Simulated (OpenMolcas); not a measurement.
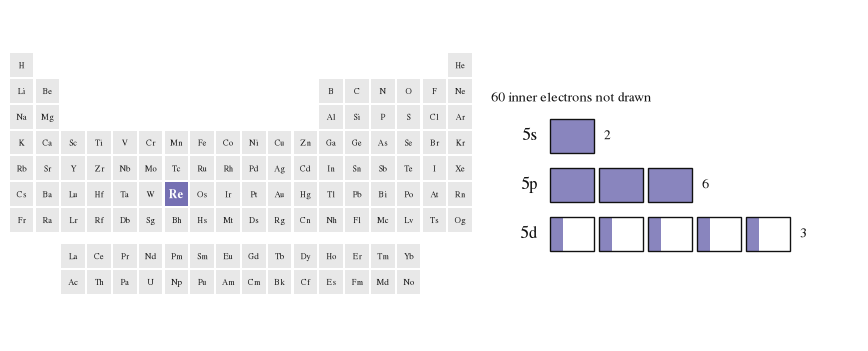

Figure 1. Left, the place of rhenium in the periodic table; right, the outer shells of the leading configuration of the lowest level: a box for each of the 2l + 1 orbitals, shaded by the share of the shell that is filled, with the electron count at the right.

## Run report: Re⁴⁺ complex, multiconfigurational calculation (part 1 of 2)

System: Re⁴⁺ with 6 ligands (F; octahedron, 1.934 Å), embedded in Cs2GeF6 by model potentials and point charges, whose field is part of the energies.
Method: state-averaged CASSCF, active space 3 electrons in the shell 5d, basis ANO-RCC-VDZP on the metal and ANO-RCC-VDZP on the ligands, DKH2 scalar Hamiltonian, spin-orbit coupling by RASSI with atomic mean-field integrals (OpenMolcas).

### The input
```
&GATEWAY
Basis set
Re.ANO-RCC-VDZP.
Re1 0.0 0.0 0.0 Angstrom
End of basis
Basis set
F.ANO-RCC-VDZP.
L1 1.934000 0.000000 0.000000 Angstrom
L2 0.000000 1.934000 0.000000 Angstrom
L3 0.000000 0.000000 1.934000 Angstrom
End of basis
Basis set
Cs.EMB-AIMP.Seijo.0s.0s.ECP.Cs2GeF6.
PseudoCharge
* 16 symmetry-unique lattice sites within 7.6 angstrom
End of basis
Basis set
F.EMB-AIMP.Seijo.0s.0s.ECP.Cs2GeF6.
PseudoCharge
* 27 symmetry-unique lattice sites within 7.6 angstrom
End of basis
Basis set
Ge.EMB-AIMP.Seijo.0s.0s.ECP.Cs2GeF6.
PseudoCharge
* 6 symmetry-unique lattice sites within 7.6 angstrom
End of basis
Symmetry
XYZ
AngMom=0.0 0.0 0.0
AMFI
RICD
XField
1358 Angstrom 0
* Evjen-weighted lattice charges
&SEWARD
&RASSCF
FileOrb=start.orb
Symmetry=1
Spin=4
nActEl=3 0 0
Inactive=30 34
Ras2=5 0
CIRoot=10 10 1
SDav=10
CIMx=300
Iter=150 100
PrWF=0.3
OrbListing=Nothing
MaxOrb=0
LevShft=1.0
>>> COPY $Project.JobIph JOB001
&RASSCF
FileOrb=start.orb
Symmetry=1
Spin=2
nActEl=3 0 0
Inactive=30 34
Ras2=5 0
CIRoot=40 40 1
SDav=40
CIMx=300
Iter=150 100
PrWF=0.3
OrbListing=Nothing
MaxOrb=0
LevShft=1.0
>>> COPY $Project.JobIph JOB002
&RASSI
NrOfJobIphs=2 10 40
1 2 3 4 5 6 7 8 9 10
1 2 3 4 5 6 7 8 9 10 11 12 13 14 15 16 17 18 19 20 21 22 23 24 25 26 27
28 29 30 31 32 33 34 35 36 37 38 39 40
IphNames
JOB001
JOB002
EJob
SpinOrbit
DIPRint=1.0
SOCoupling=1000.0
Subsets=2
Property=9
'ANGMOM' 1 'ANGMOM' 2 'ANGMOM' 3 'MLTPL  1' 1 'MLTPL  1' 2 'MLTPL  1' 3
'AMFI' 1 'AMFI' 2 'AMFI' 3
SOProperty=3
'ANGMOM' 1 'ANGMOM' 2 'ANGMOM' 3
```

The file start.orb holds starting orbitals from an earlier step. A driver script formed the levels outside the program, from RASSI's spin-orbit matrix and the active-space energies, averaged over the components of each term or state.

Launched with:
```bash
OMP_NUM_THREADS=1 MOLCAS_MEM=2457 MOLCAS_PROJECT=a pymolcas a.inp > a.log  # once for each step of the input, in one work folder
```

### The program's output (extracts)
```
--- SEWARD ---
Basis set label: RE.ANO-RCC...7S6P4D2F1G.

      Electronic valence basis set:
      ------------------
      Associated Effective Charge  75.000000 au
      Associated Actual Charge     75.000000 au
      Nuclear Model: Point charge

      Shell  nPrim  nBasis  Cartesian Spherical Contaminant
         s      24       7        X
         p      21       6        X
         d      15       4                 X
         f      11       2                 X
         g       4       1                 X
                  Relativistic Douglas-Kroll-Hess integrals:
                    - DKH order of Hamiltonian: 2
                    - DKH order of Properties : 0
                  Atomic mean-field integrals
--- RASSCF ---
Wave function specifications:
      -----------------------------

      Number of closed shell electrons         128
      Number of electrons in active shells       3
      Max number of holes in RAS1 space          0
      Max nr of electrons in RAS3 space          0
      Number of inactive orbitals               64
      Number of active orbitals                  5
      Number of secondary orbitals              83
      Spin quantum number                      1.5
      State symmetry                             1
Orbital specifications:
      -----------------------

      Symmetry species                           1   2
                                                ag  au
      Frozen orbitals                            0   0
      Inactive orbitals                         30  34
      Active orbitals                            5   0
      RAS1 orbitals                              0   0
      RAS2 orbitals                              5   0
      RAS3 orbitals                              0   0
      Secondary orbitals                        43  40
      Deleted orbitals                           0   0
      Number of basis functions                 78  74
      Number of CSFs                            10
      Number of root(s) required                10
      Iter CI   SX   CI       RASSCF       Energy    max ROT     max BLB   max BLB  Level Ln srch  Step   QN
          iter iter root      energy       change     param      element    value   shift minimum  type update
 Nr of preliminary CI iterations:   1
      Total energies have been shifted. Add               -17000.00 au
        1   1   11    0  -273.20284499    0.00E+00  -1.08E-01*  30  33 1  2.97E-01*  0.95   0.00    SX    NO
        2   1   11    0  -274.18370627   -9.81E-01* -9.77E-02   30  33 1  1.87E-01*  0.64   0.00    SX    NO
        3   1   11    0  -274.36922922   -1.86E-01* -3.70E-02   30  33 1  7.28E-02*  0.65   0.00    SX    NO
        4   1   10    0  -274.39739657   -2.82E-02*  1.54E-02   30  33 1  3.12E-02*  0.68   0.00    SX    NO
        5   1   10    0  -274.40369253   -6.30E-03*  1.73E-02   30  33 1  1.70E-02*  0.68   1.63    QN   YES
        6   1    9    0  -274.40594223   -2.25E-03*  2.49E-03   13  38 2 -9.77E-03*  0.69   0.93    QN   YES
        7   1    8    0  -274.40606457   -1.22E-04* -4.86E-04   17  45 2 -1.67E-03*  0.69   1.03    QN   YES
        8   1    8    0  -274.40607466   -1.01E-05* -2.33E-04   13  38 2  5.58E-04*  0.69   1.48    LS   YES
        9   1    7    0  -274.40607591   -1.25E-06*  1.83E-04    8  46 2  3.67E-04*  0.69   1.04    QN   YES
       10   1    7    0  -274.40607664   -7.33E-07* -1.30E-04   19  47 2  1.11E-04*  0.69   1.45    QN   YES
       11   1    6    0  -274.40607684   -2.05E-07*  4.81E-05    7  45 2 -5.71E-05   0.69   1.23    QN   YES
       12   1    6    0  -274.40607687   -2.36E-08* -1.69E-05    9  47 2 -2.12E-05   0.69   1.31    QN   YES
       13   1    5    0  -274.40607687   -4.19E-09   3.55E-06   22  49 2  8.46E-06   0.69   1.28    QN   YES
      Convergence after 13 iterations
       14   1    5    0  -274.40607687   -7.02E-10   3.55E-06    9  47 2  4.00E-06   0.69   1.28    QN   YES
      Natural orbitals and occupation numbers for root  1
      sym 1:   1.000000   1.000000   0.000000   1.000000  -0.000000
      Natural orbitals and occupation numbers for root  2
      sym 1:   1.000000   0.002946   0.997054   0.997054   0.002946
      Natural orbitals and occupation numbers for root  3
      sym 1:   0.006178   1.000000   0.993822   0.006178   0.993822
::    RASSCF root number  1 Total energy: -17274.62820356
::    RASSCF root number  2 Total energy: -17274.45458798
::    RASSCF root number  3 Total energy: -17274.45458798
::    RASSCF root number  4 Total energy: -17274.45458798
::    RASSCF root number  5 Total energy: -17274.41843083
::    RASSCF root number  6 Total energy: -17274.41843083
::    RASSCF root number  7 Total energy: -17274.41843083
::    RASSCF root number  8 Total energy: -17274.27116958
::    RASSCF root number  9 Total energy: -17274.27116958
::    RASSCF root number 10 Total energy: -17274.27116958
--- RASSCF ---
Wave function specifications:
      -----------------------------

      Number of closed shell electrons         128
      Number of electrons in active shells       3
      Max number of holes in RAS1 space          0
      Max nr of electrons in RAS3 space          0
      Number of inactive orbitals               64
      Number of active orbitals                  5
      Number of secondary orbitals              83
      Spin quantum number                      0.5
      State symmetry                             1
Orbital specifications:
      -----------------------

      Symmetry species                           1   2
                                                ag  au
      Frozen orbitals                            0   0
      Inactive orbitals                         30  34
      Active orbitals                            5   0
      RAS1 orbitals                              0   0
      RAS2 orbitals                              5   0
      RAS3 orbitals                              0   0
      Secondary orbitals                        43  40
      Deleted orbitals                           0   0
      Number of basis functions                 78  74
      Number of CSFs                            40
      Number of root(s) required                40
      Iter CI   SX   CI       RASSCF       Energy    max ROT     max BLB   max BLB  Level Ln srch  Step   QN
          iter iter root      energy       change     param      element    value   shift minimum  type update
 Nr of preliminary CI iterations:   1
      Total energies have been shifted. Add               -17000.00 au
        1   1   10    0  -274.33524309    0.00E+00  -5.05E-03   22  33 1  5.85E-03*  0.64   0.00    SX    NO
        2   1   10    0  -274.33574784   -5.05E-04*  2.02E-03   25  32 1 -3.18E-03*  0.64   0.00    SX    NO
        3   1    9    0  -274.33586959   -1.22E-04* -1.04E-03   25  32 1 -1.78E-03*  0.64   0.00    SX    NO
        4   1    9    0  -274.33590320   -3.36E-05*  6.29E-04   25  32 1 -1.11E-03*  0.64   0.00    SX    NO
        5   1    8    0  -274.33591314   -9.94E-06*  5.81E-04   25  32 1 -6.10E-04*  0.64   1.93    LS   YES
        6   1    8    0  -274.33591613   -3.00E-06* -3.01E-04   15  38 2 -1.37E-03*  0.64   1.00    QN   YES
        7   1    8    0  -274.33591742   -1.29E-06*  1.14E-04   15  38 2  6.31E-04*  0.64   0.71    QN   YES
        8   1    7    0  -274.33591779   -3.69E-07*  5.14E-05   22  33 1 -7.91E-05   0.64   1.14    QN   YES
        9   1    6    0  -274.33591783   -4.32E-08*  6.77E-05   22  33 1 -4.30E-05   0.64   2.32    LS   YES
       10   1    6    0  -274.33591783   -4.19E-09   2.68E-05   15  38 2 -1.11E-04*  0.64   0.57    QN   YES
       11   1    5    0  -274.33591785   -1.18E-08* -4.05E-06   15  38 2 -1.53E-05   0.64   1.13    QN   YES
       12   1    4    0  -274.33591785   -6.55E-10  -2.39E-06   33  44 2 -2.92E-06   0.64   1.36    QN   YES
      Convergence after 12 iterations
       13   1    4    0  -274.33591785   -1.20E-10  -2.39E-06   15  38 2  2.46E-06   0.64   1.36    QN   YES
      Natural orbitals and occupation numbers for root  1
      sym 1:   1.002399   0.993322   0.001307   0.993456   0.009516
      Natural orbitals and occupation numbers for root  2
      sym 1:   0.990386   0.999462   0.009516   0.999329   0.001307
      Natural orbitals and occupation numbers for root  3
      sym 1:   1.000486   0.996912   0.001643   0.998400   0.002560
::    RASSCF root number  1 Total energy: -17274.56485295
::    RASSCF root number  2 Total energy: -17274.56485295
::    RASSCF root number  3 Total energy: -17274.56213738
::    RASSCF root number  4 Total energy: -17274.56213738
::    RASSCF root number  5 Total energy: -17274.56213738
::    RASSCF root number  6 Total energy: -17274.52590700
::    RASSCF root number  7 Total energy: -17274.52590700
::    RASSCF root number  8 Total energy: -17274.52590700
::    RASSCF root number  9 Total energy: -17274.40509317
::    RASSCF root number 10 Total energy: -17274.39620245
::    RASSCF root number 11 Total energy: -17274.39620245
::    RASSCF root number 12 Total energy: -17274.39620245
::    RASSCF root number 13 Total energy: -17274.39364133
::    RASSCF root number 14 Total energy: -17274.39364133
::    RASSCF root number 15 Total energy: -17274.39364133
::    RASSCF root number 16 Total energy: -17274.38618687
::    RASSCF root number 17 Total energy: -17274.38618687
::    RASSCF root number 18 Total energy: -17274.37036557
::    RASSCF root number 19 Total energy: -17274.37036557
::    RASSCF root number 20 Total energy: -17274.37036557
::    RASSCF root number 21 Total energy: -17274.35204550
::    RASSCF root number 22 Total energy: -17274.35204550
::    RASSCF root number 23 Total energy: -17274.35204550
::    RASSCF root number 24 Total energy: -17274.34102627
::    RASSCF root number 25 Total energy: -17274.29599955
::    RASSCF root number 26 Total energy: -17274.29599955
::    RASSCF root number 27 Total energy: -17274.22548138
::    RASSCF root number 28 Total energy: -17274.22548138
::    RASSCF root number 29 Total energy: -17274.22548137
::    RASSCF root number 30 Total energy: -17274.21898989
```

(Continued in part 2.) Outcome of the run: converged.

The OpenMolcas run behind this (15 atoms in its input) took 27 s of wall time on one thread of Arm Neoverse V2. The host was shared, so the time is rough.
